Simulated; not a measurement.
# Simulated STM of Co monolayer on Ir(111), started ferromagnetic, part 2 of 3

Aim: Tersoff-Hamann images and vacuum spectra of Co monolayer on Ir(111), started ferromagnetic.

Plane-wave DFT, PBE, built-in PAW (the session's first sound run).

So far, work function, upper face (eV): step 2 (relaxation) 4.78.

### Step 3. Images and spectra

This step: plane-wave DFT, PBE, built-in PAW; Tersoff-Hamann images.

In the Tersoff-Hamann model the current follows the density of the states between the Fermi level and the bias, at the tip's place. That density is a faint tail, so the mesh is dense, empty bands are added and converged tightly, and narrow windows give the spectrum.

Input file input.yaml:

```yaml
crystal:
  lattice:
    - [5.4305800795, 0.0, 0.0]
    - [1.3576450199, 2.3515101531, 0.0]
    - [0.0, 0.0, 25.7265878986]
  atoms:
    - { symbol: Ir, position: [0.33333333, 0.66666667, 0.3303974874] }
    - { symbol: Ir, position: [0.83333333, 0.66666667, 0.3303974874] }
    - { symbol: Ir, position: [0.0, 0.0, 0.4165738992] }
    - { symbol: Ir, position: [0.5, 0.0, 0.4165738992] }
    - { symbol: Ir, position: [0.1666666638, 0.3333333362, 0.5030914125] }
    - { symbol: Ir, position: [0.6666666638, 0.3333333362, 0.5030914125] }
    - { symbol: Ir, position: [0.3333333393, 0.6666666607, 0.5912874553] }
    - { symbol: Ir, position: [0.8333333393, 0.6666666607, 0.5912874553] }
    - { symbol: Co, position: [1.02e-08, -1.02e-08, 0.6700324483], spin: 3.0 }
    - { symbol: Co, position: [0.5000000102, -1.02e-08, 0.6700324483], spin: 3.0 }
magnetization:
  spin_polarized: true
kpoints:
  mp_grid: { grid: [12, 24, 1] }
hamiltonian:
  xc: pbe
scf:
  occupations: { method: fermi_dirac, width: 0.05 }
  convergence: { dr2_threshold: 1.0e-09 }
  n_extra_bands: 22
efield:
  axis: 3
  dipole_correction: true
  ramp_position: 0.97
  ramp_width: 0.06
output:
  band_densities:
    - { e_range: [-0.05, 0] }
    - { e_range: [-0.4, 0] }
    - { e_range: [-1.2, 0] }
    - { e_range: [0, 0.05] }
    - { e_range: [0, 0.4] }
    - { e_range: [0, 1.2] }
    - { e_range: [-2.0, -1.8] }
    - { e_range: [-1.8, -1.6] }
    - { e_range: [-1.6, -1.4] }
    - { e_range: [-1.4, -1.2] }
    - { e_range: [-1.2, -1.0] }
    - { e_range: [-1.0, -0.8] }
    - { e_range: [-0.8, -0.6] }
    - { e_range: [-0.6, -0.4] }
    - { e_range: [-0.4, -0.2] }
    - { e_range: [-0.2, 0.0] }
    - { e_range: [0.0, 0.2] }
    - { e_range: [0.2, 0.4] }
    - { e_range: [0.4, 0.6] }
    - { e_range: [0.6, 0.8] }
    - { e_range: [0.8, 1.0] }
    - { e_range: [1.0, 1.2] }
    - { e_range: [1.2, 1.4] }
    - { e_range: [1.4, 1.6] }
    - { e_range: [1.6, 1.8] }
    - { e_range: [1.8, 2.0] }
  band_residual_tolerance: 0.0001
  dos: { projected: true, e_range: [-5, 4] }
  write_potential: true
  write_density: true
  volumetric_format: npy
```

Command:

```
dft run input.yaml --threads 4 --pin off --max-ram 6144MiB --backend cpu --events-out ev --progress --plain --runs-dir out
```

Numbers of over 12 decimals in the logs are rounded to 6 here.

Output:

```text
[...]
Crystal: 10 atoms, lattice volume = 328.530 Å³
Basis set: ecut = 420 eV, 6423 PW (Γ)
Bands: 107, of which v1, the nominal top of the filled ones, is band 85 counted from 1 (84 counted from 0)
Symmetry: 4 space group operations
k-points: 85 of 288 (time reversal used)
[...]
Starting moments: Σ|m| = 6 μB on 2 of 10 sites
[...]
SCF iter   1: F=—  HF=-105730.978770 eV  |F-HF|=—  |Δ(HF+E_count)|=         —  Δρ=2.70e-2 (↑2.70e-2 ↓2.17e-2)  dr2=8.25e0  dr2_m=1.00e0  M=4.713 μB ∫|m|=5.062 μB  β_m=1.00  ethr=3.10e-3  p=0.000 e·Å  D=5.76e-7 V/Å  ΔV_dip=-0.00 eV  dr2_dipole=3.59e-1  V_vac-E_F(+/−)=6.62/6.62 eV  ⟨swp⟩=7.8  Hψ=80832  notcnv=0  defer=254
[...]
SCF iter  18: F=-105730.835455 eV  HF=-105730.835455 eV  |F-HF|=6.26e-10  |Δ(HF+E_count)|=  4.37e-11  Δρ=3.03e-7 (↑9.55e-8 ↓3.03e-7)  dr2=5.46e-10  dr2_m=7.39e-11  M=3.786 μB ∫|m|=4.771 μB  ethr=1.00e-12  p=0.052 e·Å  D=2.86e-2 V/Å  ΔV_dip=-0.74 eV  dr2_dipole=1.90e-10  V_vac-E_F(+/−)=4.76/5.49 eV  ⟨swp⟩=15.3  Hψ=80483  notcnv=0
SCF 1 converged in 18 iterations: F = -105730.835455 eV  dr2 = 5.46e-10
[...]
solved again in the potential of the output density, not every published eigenvalue holds within its bar: in spin ↑, 1638 eigenvalues moved, the lowest at band 0; the one that moved furthest (k=68, band 1), published at -88.951 eV, moved by -0.00023 eV, against a bar of 0.00014 eV; in spin ↓, 1599 eigenvalues moved, the lowest at band 0; the one that moved furthest (k=68, band 1), published at -86.737 eV, moved by -0 [...]
[...]
NSCF: frozen V_eff on 28 k-points
efield: sawtooth ramp at fractional position 0.9700 (kept from the solve that this one continues, or follows in the run), width 0.0600; the density the first Hamiltonian is built on has a dipole p = 0.052 e·Å; the dipole correction subtracts the counter field D = 2.86e-2 V/Å, which shifts the + side's vacuum level by -0.74 eV against the − side's; the planar-averaged density in the ramp window peaks in size at 8.8e-6 e/Å³
SCF converged after 18 iterations
Magnetization: 3.7859 μB (86.8929 up, 83.1071 down)
Absolute magnetization: 4.7731 μB (∫|ρ↑−ρ↓|, with the PAW one-centre terms)
[...]
Per-site moments (μB) at R_I (Å): [(-0.014284, 1.120057), (-0.014284, 1.120057), (-0.043605, 1.120057), (-0.043605, 1.120057), (-0.085112, 1.120057), (-0.085112, 1.120057), (0.207790, 1.056647), (0.207790, 1.056647), (1.872984, 1.056647), (1.872984, 1.056647)]
Free energy (F): -105730.835455 eV
[...]
Internal energy: -105730.727246 eV  (E = F + TS)
E sigma→0 (E₀):  -105730.781351 eV
Entropy (-TS):   -0.108209 eV (-10.821 meV/atom)
Fermi energy:    7.133835 eV
Dipole field:    D = 0.028642 V/Å  (p = 0.052002 e·Å, saw-weighted, corrected)
Work function:   Φ+ = 4.7567 eV   Φ− = 5.4935 eV
[...]
--- Band table (eV; the first three rows and the last of 170) ---
  k-point 0 ↑: bands = [... 81 lower, 6.3460, 6.3594, 6.6709, 6.7057, 7.1341, 7.1341, 7.1908, 7.3293, ... 18 higher]
  k-point 1 ↑: bands = [... 81 lower, 6.3647, 6.3710, 6.4966, 6.5939, 6.9924, 7.0018, 7.1367, 7.4997, ... 18 higher]
  k-point 2 ↑: bands = [... 81 lower, 6.2638, 6.3650, 6.3916, 6.3919, 6.5767, 6.9903, 7.1434, 7.2241, ... 18 higher]
  k-point 84 ↓: bands = [... 81 lower, 6.9703, 7.4674, 7.4674, 7.9572, 7.9572, 8.1235, 8.1235, 8.4294, ... 18 higher]
--- Band densities, each state counted as filled ---
  window                                       electrons  max residual (eV)  cut levels
  e_range: [-0.05, 0]                0.090278 + 0.354167             3.0e-6           0
  e_range: [-0.4, 0]                 1.534722 + 2.631944             3.0e-6           0
  e_range: [-1.2, 0]                 6.687500 + 8.746528             3.0e-6           0
  e_range: [0, 0.05]                 0.333333 + 0.631944             3.2e-6           0
  e_range: [0, 0.4]                  2.125000 + 3.048611             1.3e-5           0
  e_range: [0, 1.2]                  6.729167 + 9.697917             5.0e-5           0
  e_range: [-2, -1.8]                1.312500 + 0.760417             2.1e-6           0
  e_range: [-1.8, -1.6]              2.083333 + 1.336806             2.0e-6           0
  e_range: [-1.6, -1.4]              1.361111 + 1.000000             2.6e-6           0
  e_range: [-1.4, -1.2]              1.534722 + 1.680556             1.8e-6           0
  e_range: [-1.2, -1]                1.392361 + 1.684028             2.3e-6           0
  e_range: [-1, -0.8]                1.208333 + 1.809028             2.2e-6           0
  e_range: [-0.8, -0.6]              1.434028 + 1.364583             2.4e-6           0
  e_range: [-0.6, -0.4]              1.118056 + 1.256944             2.6e-6           0
  e_range: [-0.4, -0.2]              0.708333 + 1.347222             2.7e-6           0
  e_range: [-0.2, 0]                 0.826389 + 1.284722             3.0e-6           0
  e_range: [0, 0.2]                  1.305556 + 1.871528             1.3e-5           0
  e_range: [0.2, 0.4]                0.819444 + 1.177083             1.1e-5           0
  e_range: [0.4, 0.6]                1.347222 + 1.607639             4.6e-5           0
  e_range: [0.6, 0.8]                1.319444 + 1.871528             5.0e-5           0
  e_range: [0.8, 1]                  0.875000 + 2.315972             4.4e-5           0
  e_range: [1, 1.2]                  1.062500 + 0.854167             3.2e-5           0
  e_range: [1.2, 1.4]                0.343750 + 0.885417             2.8e-5           0
  e_range: [1.4, 1.6]                0.395833 + 0.427083             2.7e-5           0
  e_range: [1.6, 1.8]                0.281250 + 0.218750             1.3e-5           0
  e_range: [1.8, 2]                  0.333333 + 0.395833             1.7e-5           0
```

Wall time 7 min (4 threads of Arm Neoverse V2, shared host); peak memory 5.4 GiB.

Reading the cycles: dr2 is the Hartree energy of the density residual (eV), the measure of convergence; HF is the Harris–Foulkes estimate of the energy, which meets the free energy F at convergence.

Numbers from this step:

```yaml
energy_at_zero_smearing: -105730.7814 eV
total_moment: 3.786 μB
work_function_upper_face: 4.757 eV
work_function_lower_face: 5.494 eV
dipole_along_the_normal: 0.05200 e·Å
decay_constant_at_minus_0p05_v: 1.097 Å⁻¹
decay_constant_at_minus_0p4_v: 1.116 Å⁻¹
decay_constant_at_minus_1p2_v: 1.175 Å⁻¹
decay_constant_at_plus_0p05_v: 1.128 Å⁻¹
decay_constant_at_plus_0p4_v: 1.106 Å⁻¹
decay_constant_at_plus_1p2_v: 1.079 Å⁻¹
step_between_the_vacuum_levels: -0.7369 eV
```

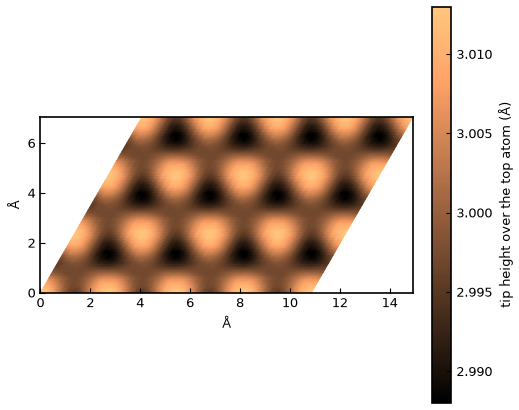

Tip height over the top atom over a1 and a2. Constant current at the density 1.983e-05 e/Å^3, sample bias -0.05 V. The cell is repeated, with its origin at the lower left corner.

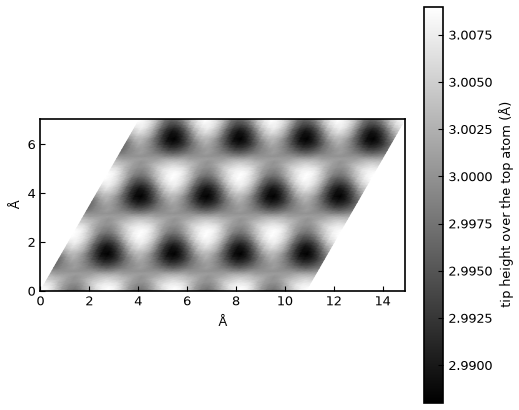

Tip height over the top atom over a1 and a2. Constant current at the density 1.239e-05 e/Å^3, sample bias -0.05 V, tip polarisation 0.4 along the up spin. The cell is repeated, with its origin at the lower left corner.

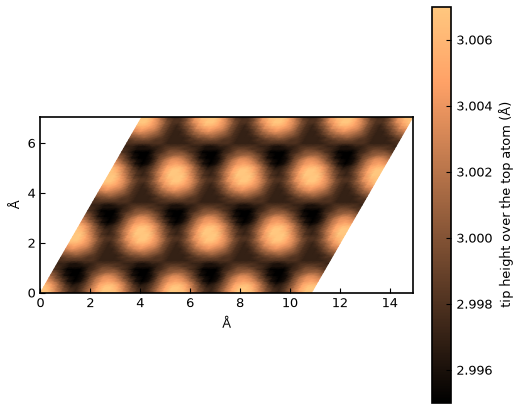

Tip height over the top atom over a1 and a2. Constant current at the density 2.651e-04 e/Å^3, sample bias -0.4 V. The cell is repeated, with its origin at the lower left corner.

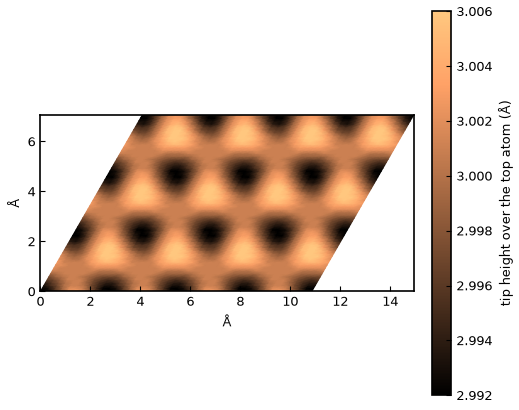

Tip height over the top atom over a1 and a2. Constant current at the density 5.623e-04 e/Å^3, sample bias -1.2 V. The cell is repeated, with its origin at the lower left corner.

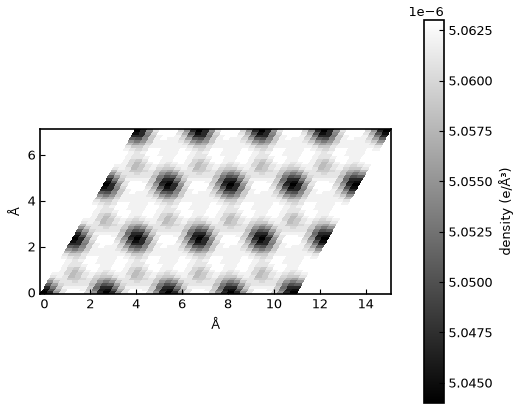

Density over a1 and a2. Constant height 5 Å over the top atom, sample bias -1.2 V, tip polarisation 0.4 along the up spin. The cell is repeated, with its origin at the lower left corner.

Local density of states 4 A over the top atom against energy, zero at the Fermi level; values in e/(Å³ eV):

| energy (eV) | mean over the cell | over the first top atom | over the second top atom | over Co (atom 9) | over Ir (atom 7) |
| --- | --- | --- | --- | --- | --- |
| -1.90 | 8.7e-6 | 8.6e-6 | 8.6e-6 | 8.6e-6 | 8.8e-6 |
| -1.70 | 1.1e-5 | 1.1e-5 | 1.1e-5 | 1.1e-5 | 1.1e-5 |
| -1.50 | 1.4e-5 | 1.3e-5 | 1.3e-5 | 1.3e-5 | 1.4e-5 |
| -1.30 | 2.0e-5 | 2.0e-5 | 2.0e-5 | 2.0e-5 | 2.0e-5 |
| -1.10 | 1.1e-5 | 1.1e-5 | 1.1e-5 | 1.1e-5 | 1.2e-5 |
| -0.90 | 2.7e-5 | 2.6e-5 | 2.6e-5 | 2.6e-5 | 2.8e-5 |
| -0.70 | 3.6e-5 | 3.5e-5 | 3.5e-5 | 3.5e-5 | 3.6e-5 |
| -0.50 | 5.2e-5 | 5.2e-5 | 5.2e-5 | 5.2e-5 | 5.2e-5 |
| -0.30 | 8.6e-5 | 8.6e-5 | 8.6e-5 | 8.6e-5 | 8.6e-5 |
| -0.10 | 6.4e-5 | 6.4e-5 | 6.4e-5 | 6.4e-5 | 6.4e-5 |
| -0.03 | 4.7e-5 | 4.7e-5 | 4.7e-5 | 4.7e-5 | 4.7e-5 |
| 0.03 | 8.3e-5 | 8.4e-5 | 8.4e-5 | 8.4e-5 | 8.3e-5 |
| 0.10 | 1.1e-4 | 1.1e-4 | 1.1e-4 | 1.1e-4 | 1.1e-4 |
| 0.30 | 5.6e-5 | 5.8e-5 | 5.8e-5 | 5.8e-5 | 5.6e-5 |
| 0.50 | 8.6e-5 | 8.8e-5 | 8.8e-5 | 8.8e-5 | 8.6e-5 |
| 0.70 | 7.0e-5 | 7.2e-5 | 7.2e-5 | 7.2e-5 | 6.9e-5 |
| 0.90 | 8.2e-5 | 8.4e-5 | 8.4e-5 | 8.4e-5 | 8.0e-5 |
| 1.10 | 1.1e-4 | 1.1e-4 | 1.1e-4 | 1.1e-4 | 1.0e-4 |
| 1.30 | 5.4e-5 | 5.4e-5 | 5.4e-5 | 5.4e-5 | 5.4e-5 |
| 1.50 | 1.4e-4 | 1.4e-4 | 1.4e-4 | 1.4e-4 | 1.4e-4 |
| 1.70 | 8.1e-5 | 8.2e-5 | 8.2e-5 | 8.2e-5 | 8.1e-5 |
| 1.90 | 2.0e-4 | 2.0e-4 | 2.0e-4 | 2.0e-4 | 1.9e-4 |

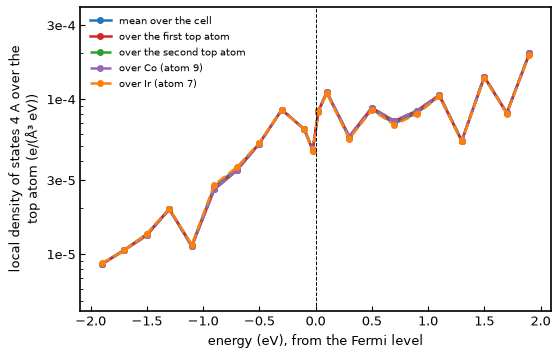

Local density of states 4 A over the top atom, plotted against energy.

The spin polarisation of the vacuum states at 4 A by energy, zero at the Fermi level:

| energy (eV) | mean over the cell | over the first top atom | over the second top atom | over Co (atom 9) | over Ir (atom 7) |
| --- | --- | --- | --- | --- | --- |
| -1.90 | 0.481 | 0.489 | 0.489 | 0.489 | 0.478 |
| -1.70 | 0.0483 | 0.0862 | 0.0862 | 0.0862 | 0.0259 |
| -1.50 | -0.00330 | 0.0343 | 0.0343 | 0.0343 | -0.0139 |
| -1.30 | -0.0380 | 0.00891 | 0.00891 | 0.00891 | -0.0571 |
| -1.10 | 0.553 | 0.635 | 0.635 | 0.635 | 0.519 |
| -0.90 | 0.296 | 0.366 | 0.366 | 0.366 | 0.252 |
| -0.70 | 0.591 | 0.652 | 0.652 | 0.652 | 0.559 |
| -0.50 | -0.388 | -0.373 | -0.373 | -0.373 | -0.398 |
| -0.30 | -0.336 | -0.330 | -0.330 | -0.330 | -0.340 |
| -0.10 | 0.103 | 0.108 | 0.108 | 0.108 | 0.0990 |
| -0.03 | -0.973 | -0.977 | -0.977 | -0.977 | -0.973 |
| 0.03 | -0.703 | -0.703 | -0.703 | -0.703 | -0.704 |
| 0.10 | -0.513 | -0.513 | -0.513 | -0.513 | -0.513 |
| 0.30 | -0.0747 | -0.0842 | -0.0842 | -0.0842 | -0.0675 |
| 0.50 | 0.0128 | 0.00336 | 0.00336 | 0.00336 | 0.0183 |
| 0.70 | -0.378 | -0.392 | -0.392 | -0.392 | -0.370 |
| 0.90 | 0.367 | 0.336 | 0.336 | 0.336 | 0.384 |
| 1.10 | -0.0872 | -0.0850 | -0.0850 | -0.0850 | -0.0883 |
| 1.30 | 0.440 | 0.440 | 0.440 | 0.440 | 0.442 |
| 1.50 | -0.0912 | -0.0875 | -0.0875 | -0.0875 | -0.0934 |
| 1.70 | 0.0862 | 0.0921 | 0.0921 | 0.0921 | 0.0821 |
| 1.90 | 0.0284 | 0.0309 | 0.0309 | 0.0309 | 0.0265 |

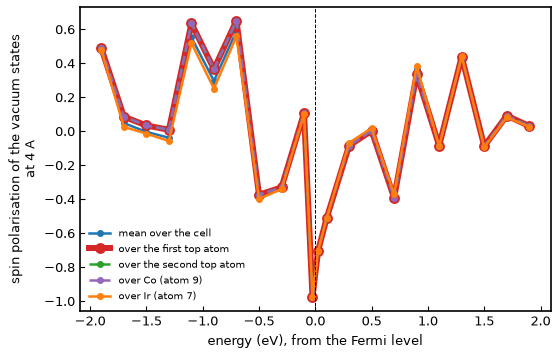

Spin polarisation of the vacuum states at 4 A against energy.

States from -0.4 to 0 eV. The planar mean of the window's density by height over the top atom:

| height over the top atom (Å) | planar mean of the window's density (e/Å³) |
| --- | --- |
| 1.50 | 0.00501 |
| 1.75 | 0.00324 |
| 2.00 | 0.00202 |
| 2.25 | 0.00124 |
| 2.50 | 7.5e-4 |
| 2.75 | 4.5e-4 |
| 3.00 | 2.7e-4 |
| 3.25 | 1.6e-4 |
| 3.50 | 9.0e-5 |
| 3.75 | 5.2e-5 |
| 4.00 | 3.0e-5 |
| 4.25 | 1.7e-5 |
| 4.50 | 9.7e-6 |
| 4.75 | 5.4e-6 |
| 5.00 | 3.1e-6 |
| 5.25 | 1.7e-6 |
| 5.50 | 9.6e-7 |
| 5.75 | 5.3e-7 |
| 6.00 | 3.0e-7 |
| 6.25 | 1.7e-7 |
| 6.50 | 9.2e-8 |
| 6.75 | 5.1e-8 |

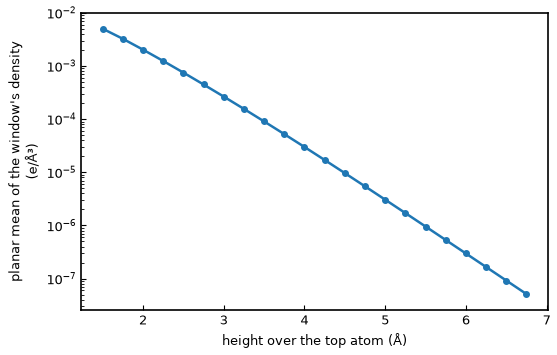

Planar mean of the window's density against height over the top atom.

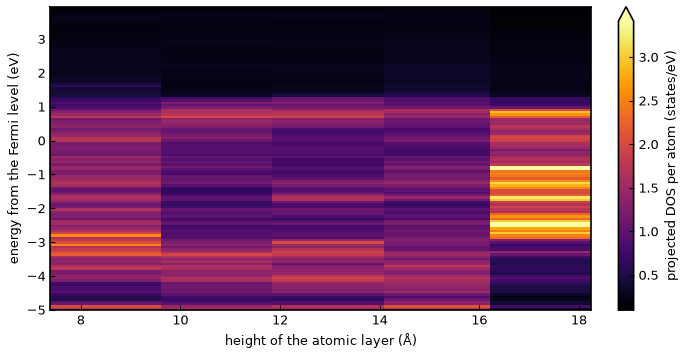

Projected DOS per atom over height of the atomic layer and energy from the Fermi level. Layers: Ir2 Ir2 Ir2 Ir2 Co2 from below.

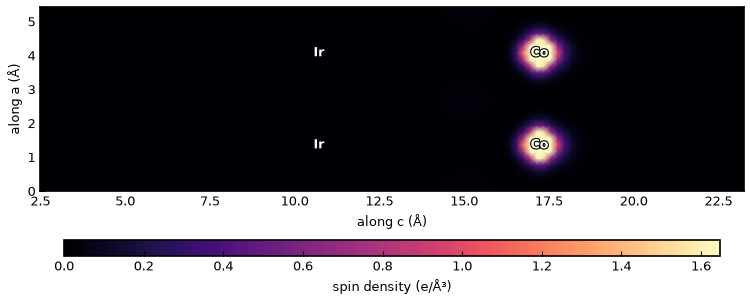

Spin density in the ca plane at fractional y = 0.000, with atoms of Ir and Co within 0.2 Å of it. The map starts off the cell's origin, so that atoms lie inside it. The far vacuum is left out of the map.

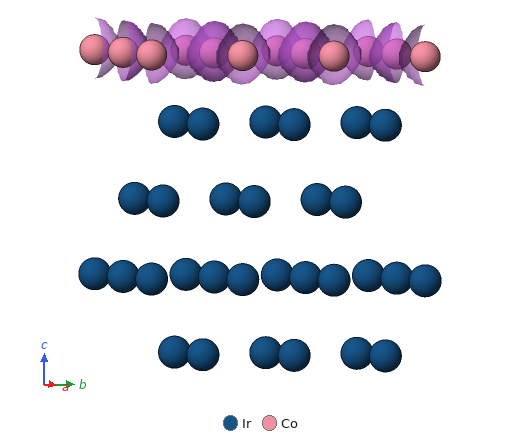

Surface of spin density = 0.16 e/Å³, which holds about 70 % of the integral of its size. 1×3×1 cells are drawn.

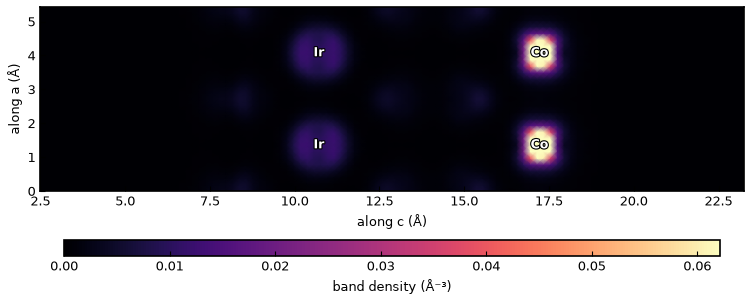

Band density in the ca plane at fractional y = 0.000, with atoms of Ir and Co within 0.2 Å of it. The map starts off the cell's origin, so that atoms lie inside it. The far vacuum is left out of the map.

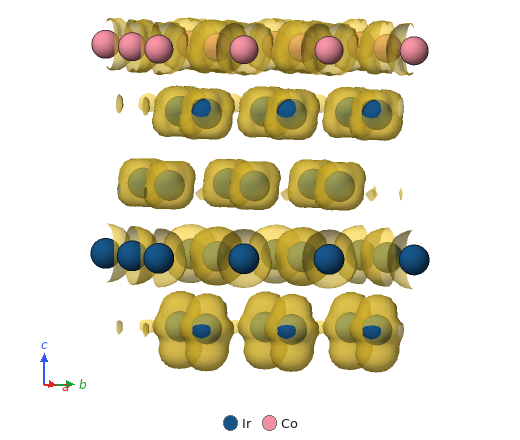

Surface of band density = 0.0041 Å⁻³, which holds about 70 % of the integral of its size. 1×3×1 cells are drawn.

[end of part 2 of 3]

[Logs are printed without paths, hosts, clocks, repeated set-up lines and the standing remarks that a program may print on its own settings, such as how far it seeks lower states.]

[Hosts, paths, dates, database ids (printed as entryN), source tags and the programs' standing remarks are cut or masked in the printed files.]
